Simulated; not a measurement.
# Calculations on CH5FOSi

Part 1: Relaxation

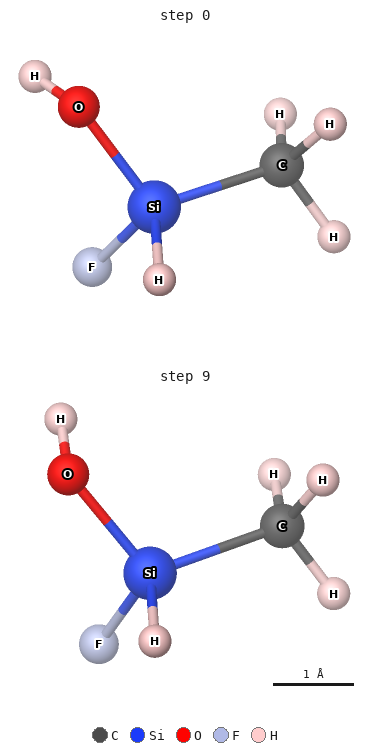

The structure of CH5FOSi before (top) and after (bottom) a relaxation, at one scale.

The picture is a ball-and-stick view, seen at a tilt.

The run was meant to prepare an end point of a later path (hydrogen shift) calculation, from a guessed geometry; whether the relaxed structure still is that end point isn't judged here.

Computed with RKS PBE-D4/def2-SVP. Set-up: no spin polarisation; force threshold 0.02 eV/Å; at most 50 steps.

### Summarise the run.

After 7 accepted moves (9 points after the start) the energy has fallen by 6.58 kcal/mol. Largest force component: 2.6 eV/Å at the start, 0.013 eV/Å at the end. The line search rejected the trial steps at points 4, 8 of the run, counted from 0. The largest move after the best rigid fit is that of an H atom, 0.40 Å. By element the largest moves are H 0.40 Å, F 0.23 Å, O 0.16 Å, Si 0.09 Å, C 0.01 Å. Among the contacts that change: C–Si 1.791 → 1.870 Å, F–Si 1.588 → 1.643 Å, C–H 1.065 → 1.110 Å, C–H 1.153 → 1.109 Å. Bond angles that change, for instance: H–C–H 102.7° → 108.1°, O–Si–F 104.5° → 109.9°, C–Si–F 110.6° → 106.9°. Among other motions, groups turn about O–Si by about 40°. The run took 10 s on 2 threads of Intel(R) Xeon(R) Platinum 8488C (Sapphire Rapids), with other jobs on the host, peak memory 0.17 GiB.

Part 2: Relaxation

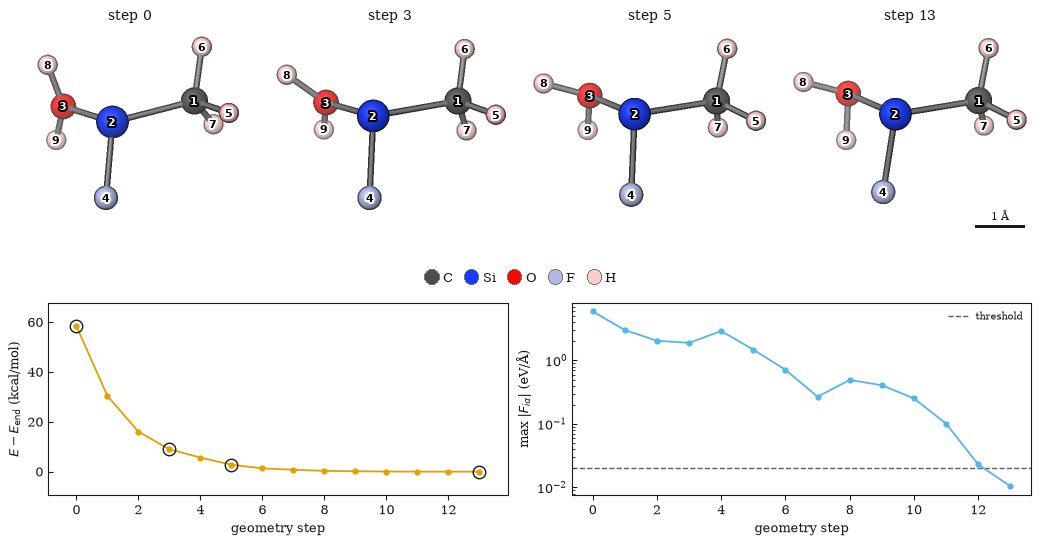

Frames of a relaxation of CH5FOSi, marked on the history of the run. A ball-and-stick model, seen at a tilt.

The run was meant to prepare an end point of a later path (hydrogen shift) calculation, from a guessed geometry; whether the relaxed structure still is that end point isn't judged here.

Computed with RKS PBE-D4/def2-SVP.

The input:
```yaml
crystal:
  periodic: [false, false, false]
  atoms:
    - { symbol: C, position_ang: [-1.0561, 0.3886, 0.2015] }
    - { symbol: Si, position_ang: [0.5644, -0.0367, -0.4308] }
    - { symbol: O, position_ang: [1.6096, -0.3876, 0.7689] }
    - { symbol: F, position_ang: [0.4942, -1.3657, -1.2969] }
    - { symbol: H, position_ang: [-1.7917, 0.6176, -0.6561] }
    - { symbol: H, position_ang: [-1.0615, 1.3553, 0.8007] }
    - { symbol: H, position_ang: [-1.5094, -0.3605, 0.8079] }
    - { symbol: H, position_ang: [2.04375, 0.50212, 0.77229] }
    - { symbol: H, position_ang: [1.6642, -1.3079, 1.0783] }
basis:
  gaussian: { orbitals: def2-SVP }
hamiltonian:
  xc: pbe
  dispersion: d4
relax:
  f_tol: 0.02
  max_steps: 50
```

Command:
```bash
dft run input.yaml --threads 2 --pin off --max-ram 3072MiB --backend cpu --events-out ev --progress --plain --runs-dir out
```

**Describe the path.**

The largest move after the best rigid fit is that of H8, 0.69 Å. By element the largest moves are H 0.69 Å, Si 0.52 Å, O 0.32 Å, F 0.29 Å, C 0.11 Å. Near-neighbour distances that change, for instance: Si2–H8 1.981 → 2.611 Å, Si2–O3 1.629 → 2.155 Å, C1–Si2 1.791 → 1.920 Å, Si2–F4 1.588 → 1.706 Å. Among the angles between lasting bonds that change: H8–O3–H9 145.6° → 104.4°, Si2–O3–H9 118.3° → 91.9°, O3–Si2–F4 104.5° → 81.7°. After 13 geometry steps the energy has fallen by 58.4 kcal/mol. The largest force component goes from 5.9 to 0.01 eV/Å. Cost: 14 s on 2 threads of Intel(R) Xeon(R) Platinum 8488C (Sapphire Rapids), with other jobs on the host, peak memory 0.17 GiB. From step 0 to 3: H8 moves most (0.49 Å), energy −49.4 kcal/mol. From step 3 to 5: H8 moves most (0.23 Å), energy −6.19 kcal/mol. From step 5 to 13: H9 moves most (0.47 Å), energy −2.80 kcal/mol.

```json
{"step": "0", "E − E(0), kcal/mol": "0.00", "largest force component, eV/Å": "5.9140"}
{"step": "1", "E − E(0), kcal/mol": "-28.01", "largest force component, eV/Å": "3.0161"}
{"step": "2", "E − E(0), kcal/mol": "-42.36", "largest force component, eV/Å": "2.0446"}
{"step": "3", "E − E(0), kcal/mol": "-49.44", "largest force component, eV/Å": "1.8923"}
{"step": "4", "E − E(0), kcal/mol": "-52.77", "largest force component, eV/Å": "2.9135"}
{"step": "5", "E − E(0), kcal/mol": "-55.63", "largest force component, eV/Å": "1.4795"}
{"step": "6", "E − E(0), kcal/mol": "-57.09", "largest force component, eV/Å": "0.7127"}
{"step": "7", "E − E(0), kcal/mol": "-57.64", "largest force component, eV/Å": "0.2683"}
{"step": "8", "E − E(0), kcal/mol": "-58.11", "largest force component, eV/Å": "0.4922"}
{"step": "9", "E − E(0), kcal/mol": "-58.27", "largest force component, eV/Å": "0.4071"}
{"step": "10", "E − E(0), kcal/mol": "-58.37", "largest force component, eV/Å": "0.2524"}
{"step": "11", "E − E(0), kcal/mol": "-58.40", "largest force component, eV/Å": "0.1010"}
{"step": "12", "E − E(0), kcal/mol": "-58.42", "largest force component, eV/Å": "0.0230"}
{"step": "13", "E − E(0), kcal/mol": "-58.42", "largest force component, eV/Å": "0.0104"}
```

Part 3: Path

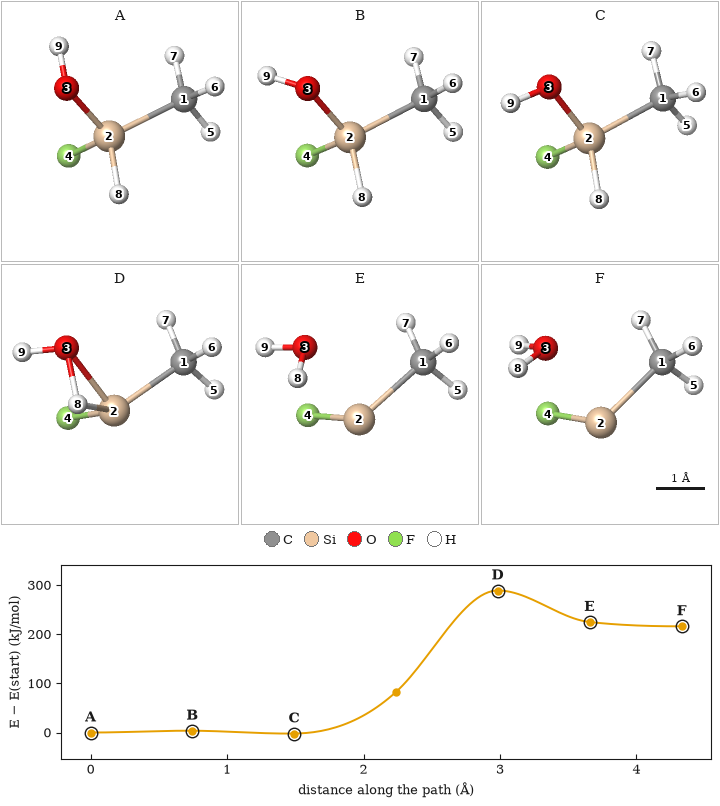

A nudged-elastic-band calculation for CH5FOSi. Images are numbered from 0 (start) to 6 (end). Frames A to F are images 0, 1, 2, 4, 5, 6. Style: ball-and-stick. Shown at a tilt.

Level of theory: RKS PBE-D4/def2-SVP. Run with 5 movable images; climbing image; force threshold 0.05 eV/Å; iteration limit 60; starting path through a guess of the saddle point.

Question: Read off the barrier and say what moves.

Answer: The path has more than one stage, and so few images may leave a stage unresolved. Breaking: Si2–H8 (1.49 → 1.64 at the top → 2.61 Å). Forming: O3–H8 (2.51 → 1.30 at the top → 0.98 Å). Forward barrier 289.0 kJ/mol, backward barrier 72.9 kJ/mol, with image 4 at the top; the reaction energy is +216.1 kJ/mol. Image 2 lies below both ends, at −2.1 kJ/mol, which points to an intermediate minimum that so few images don't resolve. The band converged in 15 iterations. The largest component of the band force went from 7 to 0.023 eV/Å. The climbing image converged on the top of the path. Its vibrational analysis gives one imaginary mode (1217i cm⁻¹), as a transition state must have.
